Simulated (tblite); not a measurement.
## Geometry relaxation, with input and output: C5H7ClN2Si

The run: geometry relaxation of C5H7ClN2Si, SMILES C=C(Cl)c1cncn1[SiH3]. Method and program: GFN2-xTB geometry optimisation, gas phase (tblite 0.8.0).

It belongs to a series of runs on one base structure; here: constitutional isomer.

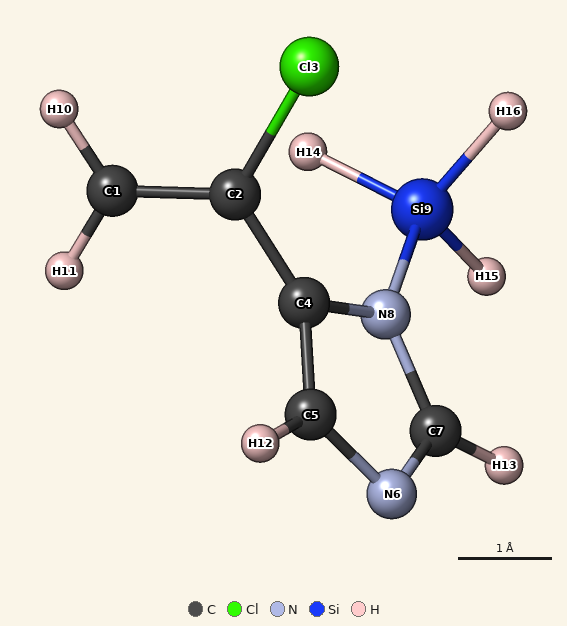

Figure 1. The structure as given in the input (ball-and-stick view, seen at a tilt; atoms are numbered from 1 in the order of the input). Bond lengths as drawn: C–C 1.34 to 1.41 Å, C–Cl 1.74 Å, C–H 1.08 to 1.09 Å, C–N 1.31 to 1.38 Å, H–Si 1.49 to 1.50 Å and N–Si 1.76 Å.

### Input
```
{"job": {"kind": "relax", "xc": "GFN2-xTB", "basis": "xTB"}, "charge": 0, "multiplicity": 1}
C      2.424800    -0.644200    -0.243200
C      1.452300    -0.216900     0.579200
Cl     1.518800    -0.616200     2.270300
C      0.415500     0.616600     0.111800
C      0.386800     1.933700    -0.264900
N     -0.874800     2.315100    -0.667000
C     -1.615100     1.246300    -0.521000
N     -0.878800     0.192000    -0.046600
Si    -1.586100    -1.406300     0.191700
H      3.232500    -1.258700     0.116100
H      2.411000    -0.384200    -1.298200
H      1.209800     2.633000    -0.287300
H     -2.681100     1.196500    -0.731500
H     -0.708700    -2.457500    -0.388100
H     -2.917700    -1.472700    -0.483900
H     -1.796800    -1.667400     1.651100
```

The first line tells a small driver script what to run in tblite; the rest is the geometry in Å.

Run on 1 CPU thread, shared host.

Launch command:
```bash
OMP_NUM_THREADS=1 python <driver script> task.json out
```

### What the program printed
```
step      E/eV     max force
  0    -718.59811    2.441
  1    -718.71102    1.609
  2    -718.75445    0.504
  3    -718.77136    0.259
  4    -718.77774    0.186
  5    -718.78151    0.166
  6    -718.78770    0.231
  7    -718.79311    0.210
  8    -718.79751    0.188
  9    -718.80081    0.153
 10    -718.80319    0.106
 11    -718.80481    0.110
 12    -718.80604    0.129
 13    -718.80736    0.147
 14    -718.80910    0.138
 15    -718.81100    0.126
 16    -718.81261    0.106
 17    -718.81403    0.097
 18    -718.81583    0.136
 19    -718.81842    0.159
 20    -718.82134    0.140
 21    -718.82396    0.147
 22    -718.82653    0.185
 23    -718.82928    0.209
 24    -718.83222    0.191
 25    -718.83497    0.139
 26    -718.83708    0.121
 27    -718.83884    0.141
 28    -718.84089    0.148
 29    -718.84313    0.112
 30    -718.84505    0.106
 31    -718.84669    0.088
 32    -718.84835    0.134
 33    -718.85033    0.163
 34    -718.85287    0.168
 35    -718.85553    0.185
 36    -718.85872    0.136
 37    -718.86211    0.188
 38    -718.86555    0.216
 39    -718.86980    0.221
 40    -718.87500    0.246
 41    -718.87965    0.290
 42    -718.88455    0.233
 43    -718.88815    0.160
 44    -718.89246    0.131
 45    -718.89442    0.141
 46    -718.89689    0.153
 47    -718.89897    0.129
 48    -718.90144    0.105
 49    -718.90365    0.094
 50    -718.90593    0.101
 51    -718.90840    0.115
 52    -718.91088    0.104
 53    -718.91293    0.089
 54    -718.91448    0.116
 55    -718.91590    0.124
 56    -718.91750    0.109
 57    -718.91964    0.082
 58    -718.92145    0.109
 59    -718.92281    0.069
 60    -718.92362    0.064
 61    -718.92441    0.092
 62    -718.92558    0.084
 63    -718.92681    0.075
 64    -718.92777    0.072
 65    -718.92850    0.074
 66    -718.92916    0.074
 67    -718.92993    0.065
 68    -718.93079    0.083
 69    -718.93147    0.053
 70    -718.93196    0.115
 71    -718.93242    0.063
 72    -718.93313    0.064
 73    -718.93389    0.118
 74    -718.93538    0.166
 75    -718.93691    0.157
 76    -718.93844    0.090
 77    -718.93970    0.079
 78    -718.94078    0.087
 79    -718.94208    0.091
 80    -718.94359    0.101
 81    -718.94472    0.080
 82    -718.94528    0.106
 83    -718.94570    0.062
 84    -718.94604    0.044
 85    -718.94664    0.044
 86    -718.94723    0.040
 87    -718.94766    0.053
 88    -718.94796    0.055
 89    -718.94823    0.037
 90    -718.94843    0.026
 91    -718.94859    0.029
 92    -718.94873    0.029
 93    -718.94884    0.023
 94    -718.94894    0.021
 95    -718.94902    0.021
 96    -718.94910    0.027
 97    -718.94918    0.019
 98    -718.94923    0.018
 99    -718.94927    0.019
100    -718.94930    0.016
101    -718.94933    0.018
102    -718.94935    0.009
```

### Trajectory as extended XYZ (Å, eV, eV/Å), 7 of the 103 frames kept, from step=0 to step=102
```
16
Properties=species:S:1:pos:R:3:forces:R:3 step=0 energy=-718.59811
C     2.4248   -0.6442   -0.2432   -0.4870   0.1950   0.4100
C     1.4523   -0.2169    0.5792    2.1270  -1.0470  -0.5810
Cl    1.5188   -0.6162    2.2703   -0.2110  -0.0170   0.0140
C     0.4155    0.6166    0.1118   -1.6910   1.3820  -0.4050
C     0.3868    1.9337   -0.2649   -0.1210   0.6700  -0.3500
N    -0.8748    2.3151   -0.6670    0.4440  -0.7270   0.3840
C    -1.6151    1.2463   -0.5210    0.6640   0.4690   0.0450
N    -0.8788    0.1920   -0.0466   -1.4190  -0.9120  -0.0780
Si   -1.5861   -1.4063    0.1917   -0.2780  -0.7440   0.3490
H     3.2325   -1.2587    0.1161    0.0010   0.0460  -0.0680
H     2.4110   -0.3842   -1.2982   -0.0240  -0.0990   0.3990
H     1.2098    2.6330   -0.2873   -0.2460  -0.1360   0.0010
H    -2.6811    1.1965   -0.7315    0.6290  -0.0540   0.1050
H    -0.7087   -2.4575   -0.3881   -0.1320   0.4740   0.1380
H    -2.9177   -1.4727   -0.4839    0.5680   0.2580   0.1810
H    -1.7968   -1.6674    1.6511    0.1750   0.2430  -0.5450
16
Properties=species:S:1:pos:R:3:forces:R:3 step=17 energy=-718.81403
C     2.4430   -0.6590   -0.2412    0.0520   0.0430   0.0000
C     1.4443   -0.2523    0.5239    0.0460  -0.0010  -0.0350
Cl    1.3899   -0.6816    2.2115   -0.0630  -0.0430   0.0240
C     0.3566    0.5989    0.0730    0.0100   0.0060  -0.0060
C     0.3687    1.9195   -0.2836   -0.0040   0.0290   0.0210
N    -0.8828    2.3128   -0.6401   -0.0180   0.0050  -0.0370
C    -1.6276    1.2593   -0.5079   -0.0030  -0.0080  -0.0040
N    -0.9432    0.1683   -0.0684   -0.0020  -0.0130   0.0590
Si   -1.5823   -1.4347    0.2351   -0.0280  -0.0730  -0.0020
H     3.2660   -1.2353    0.1365    0.0130  -0.0760   0.0450
H     2.4581   -0.4036   -1.2844    0.0140   0.0480  -0.0560
H     1.1950    2.5993   -0.2851    0.0210   0.0490  -0.0350
H    -2.6744    1.2038   -0.7249   -0.0250   0.0940  -0.0010
H    -0.6269   -2.3632   -0.3607   -0.0010  -0.0240   0.0020
H    -2.8607   -1.3988   -0.4700   -0.0100  -0.0570   0.0250
H    -1.7312   -1.6242    1.6746   -0.0020   0.0210  -0.0020
16
Properties=species:S:1:pos:R:3:forces:R:3 step=34 energy=-718.85287
C     2.5043   -0.6182   -0.2215    0.0320   0.0160  -0.0330
C     1.4098   -0.2912    0.4457    0.0690   0.0330   0.1500
Cl    1.1528   -0.9346    2.0509   -0.0160  -0.0720  -0.0390
C     0.3522    0.6011    0.0122    0.0820  -0.0710  -0.0550
C     0.3714    1.9194   -0.3594    0.0040  -0.0450   0.0060
N    -0.8914    2.3275   -0.6526    0.0180   0.0270  -0.0440
C    -1.6478    1.2873   -0.4706    0.0090   0.0490  -0.0100
N    -0.9620    0.1910   -0.0549   -0.0010   0.0140   0.0540
Si   -1.5619   -1.4229    0.2932   -0.0680  -0.0750  -0.0080
H     3.2440   -1.2868    0.1899   -0.0530   0.1240  -0.0560
H     2.6702   -0.2216   -1.2082    0.0210  -0.0320   0.0160
H     1.2099    2.5851   -0.4149   -0.0430   0.0030  -0.0190
H    -2.7058    1.2719   -0.6344   -0.0170  -0.0120   0.0190
H    -0.5932   -2.3355   -0.3055    0.0260  -0.0220   0.0500
H    -2.8350   -1.5006   -0.4177   -0.0260   0.0580   0.0080
H    -1.7250   -1.5629    1.7364   -0.0380   0.0030  -0.0380
16
Properties=species:S:1:pos:R:3:forces:R:3 step=51 energy=-718.90840
C     2.6145   -0.4606   -0.1797    0.0230   0.0590   0.0030
C     1.4337   -0.3401    0.4103    0.0410  -0.0400   0.0450
Cl    1.0590   -1.3128    1.8069   -0.0050   0.0220   0.0280
C     0.3718    0.5462   -0.0003   -0.0100  -0.0200   0.0670
C     0.4038    1.8357   -0.4765   -0.0180  -0.0800  -0.0810
N    -0.8607    2.2581   -0.7282    0.0270   0.0940   0.0200
C    -1.6340    1.2626   -0.4103    0.0100   0.0780  -0.0080
N    -0.9566    0.1838    0.0565   -0.0330  -0.0050  -0.0690
Si   -1.6480   -1.4033    0.3688   -0.0350  -0.0720  -0.0360
H     3.3749   -1.1286    0.1808   -0.0070   0.0180   0.0210
H     2.8324    0.1272   -1.0506    0.0560   0.0330  -0.0650
H     1.2468    2.4743   -0.6566   -0.0270  -0.0560   0.0420
H    -2.7016    1.2779   -0.5023    0.0210  -0.0270   0.0210
H    -0.7161   -2.3903   -0.1554   -0.0040  -0.0510  -0.0370
H    -2.8533   -1.3882   -0.4565   -0.0750   0.0060   0.0040
H    -1.9744   -1.5328    1.7815    0.0360   0.0400   0.0460
16
Properties=species:S:1:pos:R:3:forces:R:3 step=68 energy=-718.93079
C     2.6821   -0.3544   -0.1374    0.0370  -0.0080   0.0250
C     1.4535   -0.3803    0.3625   -0.0620  -0.0180   0.0270
Cl    1.0727   -1.4480    1.6822   -0.0170  -0.0320   0.0220
C     0.3665    0.4696   -0.0557    0.0100   0.0040  -0.0140
C     0.4230    1.7608   -0.5259   -0.0140   0.0270   0.0230
N    -0.8307    2.2334   -0.7275   -0.0080   0.0300  -0.0290
C    -1.6253    1.2566   -0.4018    0.0130  -0.0130  -0.0210
N    -0.9706    0.1433    0.0191    0.0040   0.0020   0.0180
Si   -1.7279   -1.4070    0.3746   -0.0040  -0.0220   0.0150
H     3.4718   -0.9725    0.2479   -0.0110  -0.0050   0.0120
H     2.9146    0.3023   -0.9528    0.0290   0.0350  -0.0690
H     1.2862    2.3696   -0.7044   -0.0140   0.0150  -0.0010
H    -2.6952    1.3048   -0.4449    0.0290  -0.0110  -0.0240
H    -0.8704   -2.4512   -0.1672   -0.0120  -0.0230  -0.0210
H    -2.9756   -1.3614   -0.3899   -0.0050   0.0390   0.0310
H    -1.9825   -1.4567    1.8096    0.0250  -0.0220   0.0050
16
Properties=species:S:1:pos:R:3:forces:R:3 step=85 energy=-718.94664
C     2.7261   -0.2882   -0.0748    0.0000  -0.0090  -0.0040
C     1.4679   -0.3891    0.3403   -0.0050  -0.0080  -0.0030
Cl    1.0457   -1.5980    1.5172    0.0150  -0.0090   0.0130
C     0.3786    0.4580   -0.0720   -0.0030  -0.0040   0.0220
C     0.4246    1.7493   -0.5493    0.0230  -0.0140  -0.0010
N    -0.8296    2.2034   -0.7800    0.0190  -0.0090  -0.0140
C    -1.6144    1.2177   -0.4579   -0.0210   0.0130   0.0090
N    -0.9563    0.1192   -0.0080   -0.0080  -0.0110  -0.0280
Si   -1.7517   -1.3975    0.4132   -0.0080  -0.0230   0.0080
H     3.5029   -0.9232    0.3098   -0.0110  -0.0060  -0.0050
H     2.9989    0.4346   -0.8213   -0.0100   0.0280   0.0130
H     1.2806    2.3693   -0.7202    0.0170   0.0160  -0.0070
H    -2.6818    1.2462   -0.5271   -0.0370   0.0220  -0.0100
H    -1.0629   -2.4843   -0.2721    0.0080   0.0160   0.0160
H    -3.0819   -1.2240   -0.1749    0.0050   0.0060   0.0100
H    -1.8543   -1.4844    1.8656    0.0170  -0.0100  -0.0190
16
Properties=species:S:1:pos:R:3:forces:R:3 step=102 energy=-718.94935
C     2.7387   -0.2444   -0.0353   -0.0010  -0.0010   0.0020
C     1.4692   -0.4066    0.3249    0.0030   0.0020  -0.0040
Cl    1.0506   -1.7052    1.4010   -0.0040  -0.0030   0.0080
C     0.3768    0.4393   -0.0800    0.0020   0.0010  -0.0010
C     0.4336    1.7252   -0.5732   -0.0010  -0.0020  -0.0020
N    -0.8162    2.1841   -0.8149    0.0010   0.0010   0.0000
C    -1.6104    1.2087   -0.4828    0.0010  -0.0010  -0.0010
N    -0.9609    0.1092   -0.0200    0.0020  -0.0010   0.0010
Si   -1.7701   -1.3916    0.4348   -0.0010  -0.0010   0.0050
H     3.5163   -0.8895    0.3296    0.0020   0.0010  -0.0020
H     3.0188    0.5433   -0.7096   -0.0020   0.0030  -0.0010
H     1.2926    2.3401   -0.7506   -0.0020  -0.0020   0.0010
H    -2.6780    1.2489   -0.5574    0.0010   0.0000  -0.0010
H    -1.1492   -2.4884   -0.2968   -0.0050   0.0060   0.0000
H    -3.1263   -1.1684   -0.0698    0.0010  -0.0030  -0.0010
H    -1.7933   -1.4958    1.8888    0.0030  -0.0020  -0.0060
```

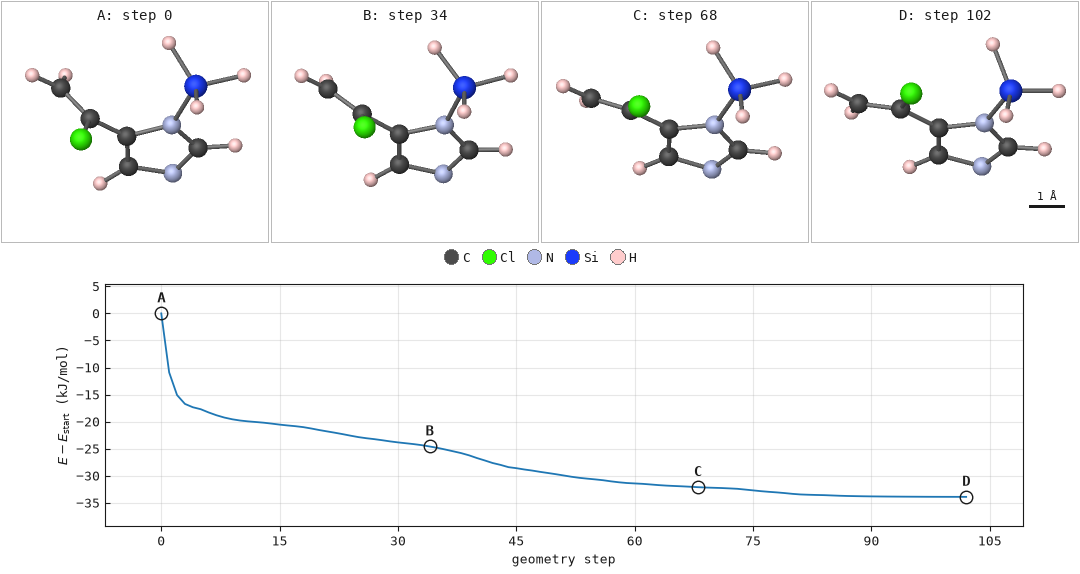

Figure 2. Frames of the relaxation (ball-and-stick view, seen at a tilt) above the curves, on which the letters mark them (steps are counted from 0).

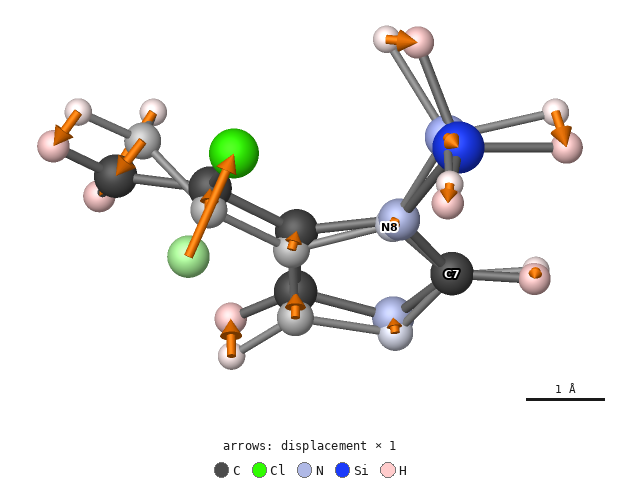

Figure 3. Start (faint) and end (solid) with the displacements as orange arrows, at true length (ball-and-stick view, seen at a tilt). The two geometries are laid on each other by the best rigid fit. Cl3 moves most after the best rigid fit: 1.46 Å. Largest moves by element: Cl 1.46 Å, H 1.29 Å, C 0.58 Å, Si 0.28 Å, N 0.21 Å. Among the contacts that change: Si9–H16 1.497 → 1.458 Å, C2–C4 1.410 → 1.440 Å, Si9–H14 1.487 → 1.457 Å, C5–N6 1.378 → 1.353 Å. Among the angles that change: N8–Si9–H15 109.7° → 101.9°, H14–Si9–H16 109.9° → 117.0°, C2–C4–C5 132.4° → 128.1°. After 102 geometry steps the energy has fallen by 33.9 kJ/mol. Largest force component: 2.1 eV/Å at the start, 0.008 eV/Å at the end. (Atoms are counted from 1 in the order of the input.)

### Summary

```json
{"quantity": "outcome", "value": "converged"}
{"quantity": "total energy", "value": "−718.9494 eV"}
{"quantity": "wall time", "value": "0.81 s"}
{"quantity": "peak memory", "value": "0.18 GiB"}
```

Hardware: one thread of Arm Neoverse V2. The machine was shared with other jobs.
